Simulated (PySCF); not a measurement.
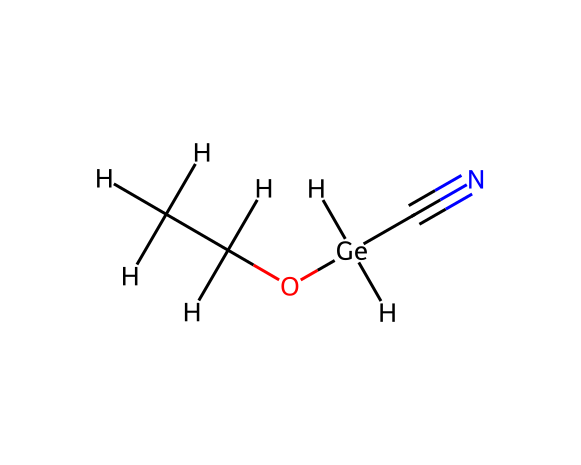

Simulated data, not a measurement (program: PySCF).

Skeletal drawing of a molecule.

**Write the SMILES.**

CC[O][GeH2][C]#N

**Give the formula, hydrogens included.**

C3H7GeNO.

**An optimisation with GFN2-xTB gave a structure of which point group?**

C1. Other conformers may differ.

Timing: the PBE0/pcSseg-1 NMR shielding run behind this (13 atoms in its input) took 22 s of wall time on one thread (processor not recorded).
